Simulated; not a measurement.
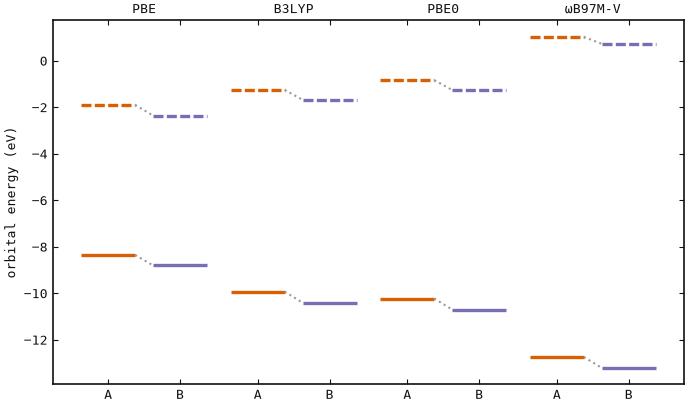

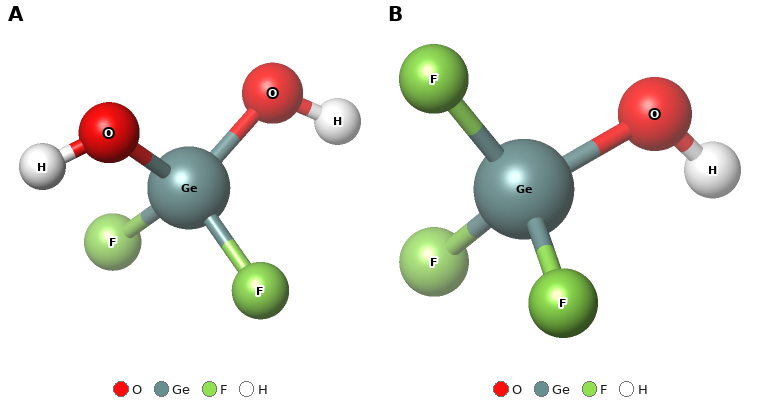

One change: A, GeH₂O₂F₂ (SMILES [OH][Ge]([OH])([F])[F]), becomes B, GeHOF₃ (SMILES [OH][Ge]([F])([F])[F]). OH on Ge is replaced by F. HOMO (solid) and LUMO (dashed) computed in def2-TZVPP at PBE0-D4/def2-TZVP geometries, both minima by their frequencies, gas phase. Empty levels above zero depend strongly on the basis.

What does the change do to HOMO and LUMO?

PBE: the HOMO falls by 0.45 eV, the LUMO falls by 0.46 eV, and the separation goes from 6.46 to 6.45 eV. B3LYP: the HOMO falls by 0.48 eV, the LUMO falls by 0.43 eV, and the separation goes from 8.68 to 8.72 eV. PBE0: the HOMO falls by 0.48 eV, the LUMO falls by 0.42 eV, and the separation goes from 9.39 to 9.45 eV. ωB97M-V: the HOMO falls by 0.47 eV, the LUMO falls by 0.30 eV, and the separation goes from 13.77 to 13.94 eV.

Do the functionals agree on the effect?

They agree on the direction for both levels; the HOMO shift lies between −0.48 and −0.45 eV and the LUMO shift between −0.46 and −0.30 eV, while the separations themselves differ by up to 7.5 eV between functionals.
